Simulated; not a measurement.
**C6H16O4Ti (SMILES CC(C)[O][Ti]([OH])([OH])[O]C(C)C): density, localisation and related maps**

Input

```
crystal:
  periodic: [false, false, false]
  atoms:
    - {symbol: C, position_ang: [-0.125183, 1.044591, -2.426747]}
    - {symbol: C, position_ang: [-0.024942, 2.207561, -1.458811]}
    - {symbol: C, position_ang: [1.356211, 2.833413, -1.447012]}
    - {symbol: O, position_ang: [-0.368627, 1.786816, -0.164847]}
    - {symbol: Ti, position_ang: [-0.062371, 0.769703, 1.262076]}
    - {symbol: O, position_ang: [1.254264, 1.506996, 2.272917]}
    - {symbol: O, position_ang: [-1.594585, 0.620486, 2.222276]}
    - {symbol: O, position_ang: [0.464206, -0.850145, 0.747825]}
    - {symbol: C, position_ang: [0.140114, -2.216797, 0.662317]}
    - {symbol: C, position_ang: [-1.070251, -2.403359, -0.232038]}
    - {symbol: C, position_ang: [-0.078579, -2.782339, 2.052032]}
    - {symbol: H, position_ang: [0.094605, 1.371096, -3.445987]}
    - {symbol: H, position_ang: [0.587974, 0.263208, -2.150928]}
    - {symbol: H, position_ang: [-1.129591, 0.616982, -2.409719]}
    - {symbol: H, position_ang: [-0.757952, 2.973800, -1.746480]}
    - {symbol: H, position_ang: [2.108539, 2.084477, -1.184222]}
    - {symbol: H, position_ang: [1.603598, 3.240195, -2.430477]}
    - {symbol: H, position_ang: [1.404560, 3.639308, -0.713071]}
    - {symbol: H, position_ang: [2.081503, 1.107145, 2.541504]}
    - {symbol: H, position_ang: [-2.454229, 0.989634, 2.017854]}
    - {symbol: H, position_ang: [1.003030, -2.717058, 0.202153]}
    - {symbol: H, position_ang: [-0.891215, -1.969052, -1.217197]}
    - {symbol: H, position_ang: [-1.941774, -1.914201, 0.211709]}
    - {symbol: H, position_ang: [-1.297124, -3.464703, -0.357451]}
    - {symbol: H, position_ang: [-0.923143, -2.280934, 2.531898]}
    - {symbol: H, position_ang: [-0.289598, -3.853307, 2.003885]}
    - {symbol: H, position_ang: [0.808863, -2.633912, 2.670342]}
basis:
  gaussian: {orbitals: def2-TZVPP}
hamiltonian: {xc: pbe0, dispersion: d4}
output: {orbitals: {seedname: orbitals}}
```

Run with:

```sh
dft run in.yaml --threads 10 --pin off --events-out ev --progress --plain --max-ram 110592MiB --backend cuda --devices 0, --max-vram 75GiB
```

Geometry: PBE0-D4/def2-TZVP.

Theory: RKS PBE0-D4/def2-TZVPP.

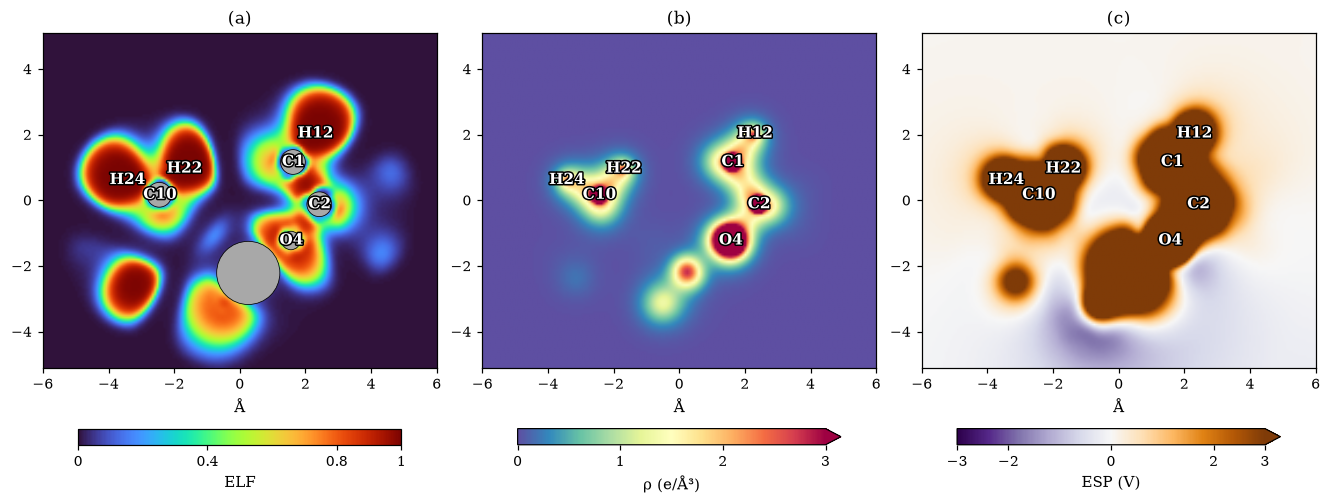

Figure 1. (a) ELF; (b) total electron density; (c) molecular electrostatic potential on the plane of atoms C2, C1 and H12. Grey discs cover the atomic cores in the ELF map.

### What does the map show?

- Atoms in the plane: C, O and H.
- C–O (1.40 Å): ρ at the midpoint is about 2.1 e/Å³, with its minimum of 1.7 e/Å³ about 0.5 Å from C; the ELF peaks at about 0.90 between the atoms (a shared but strongly polarised pair).
- C–C (1.52 Å): ρ is about 1.7 e/Å³ halfway; the ELF peaks at about 0.95 between the atoms (a covalent bond).
- C–H (1.09 Å): ρ is about 2 e/Å³ halfway; the ELF climbs to about 1 towards the hydrogen, as it does in any bond to H: a covalent bond by its length.
- In this plane, outside the dense part of the molecule, the potential is most negative (−1.8 V) near O7, which lies off the plane.

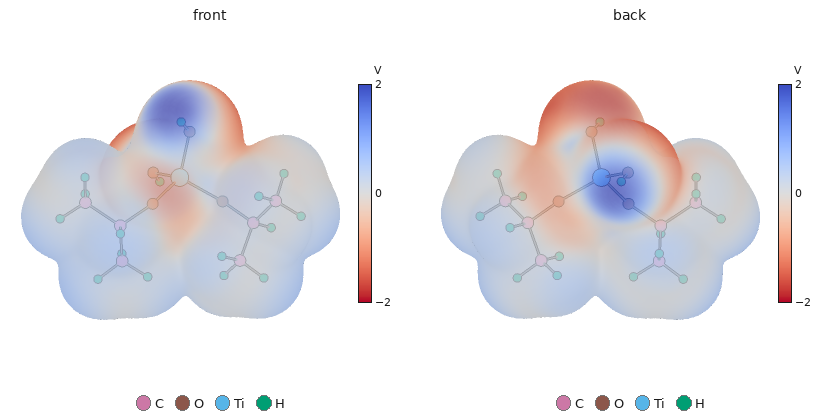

Figure 2. The molecular electrostatic potential painted on the density surface at 0.001 e/bohr³, seen from the front and from behind; red is negative and blue positive.

### Where is the surface potential most negative and most positive?

The most negative region (about −1.5 V, or −35 kcal/mol for a unit charge) lies over O6, the most positive (about +1.7 V, or +39 kcal/mol for a unit charge) over H19 and H20. O6 is a likely acceptor of a hydrogen bond.

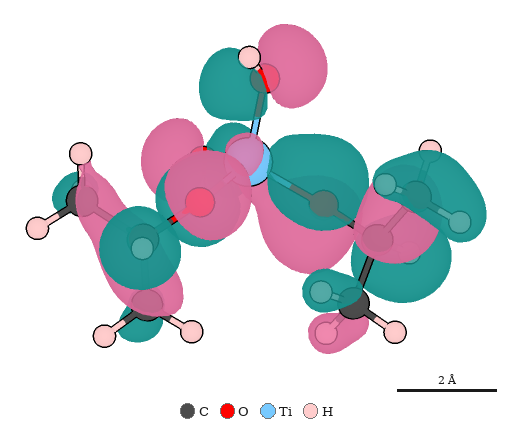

Figure 3. The HOMO−1 at ±0.06 Å⁻³ᐟ² (teal and pink are the two phases), seen at a tilt.

### What is the character of this orbital?

It lies mainly on O4 (about 30 %), O8 (about 10 %), O6 (about 10 %), O7 (about 10 %), C2 (about 10 %) and C3 (about 5 %). Its energy is −8.03 eV.

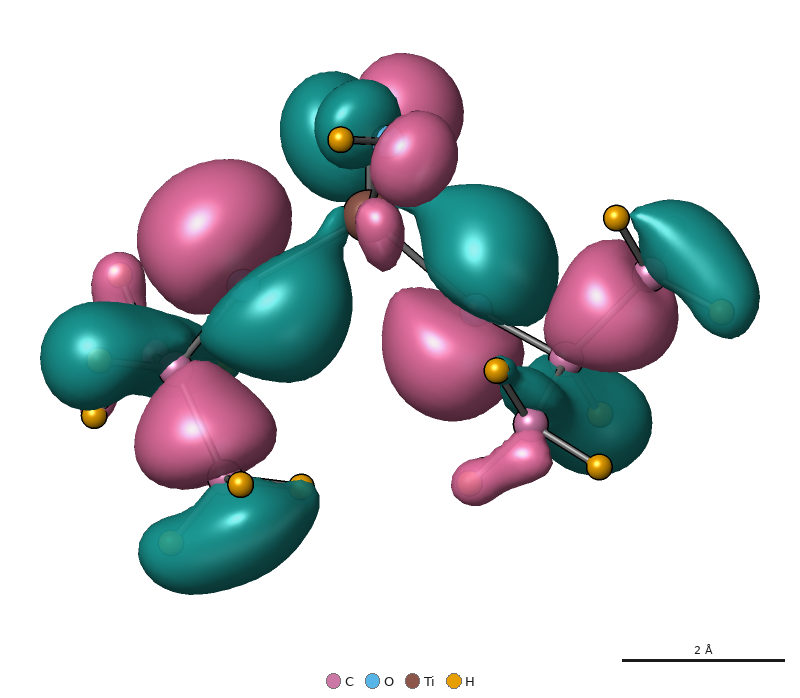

Figure 4. One frontier orbital at ±0.06 Å⁻³ᐟ² (teal and pink are the two phases), seen at an oblique angle.

### Which orbital is it: HOMO or LUMO?

The HOMO, at −7.79 eV. Its weight (Hirshfeld) is mainly on O4 (about 30 %), O8 (about 20 %), O6 (about 5 %), C1 (about 5 %) and C2 (about 5 %).

Timing: the PBE0-D4/def2-TZVPP single point behind this (27 atoms in its input) needed 2.3 s on one NVIDIA H100 GPU, with 10 threads of AMD EPYC 7R13. The host was shared, so the time is rough. The program was a development build.
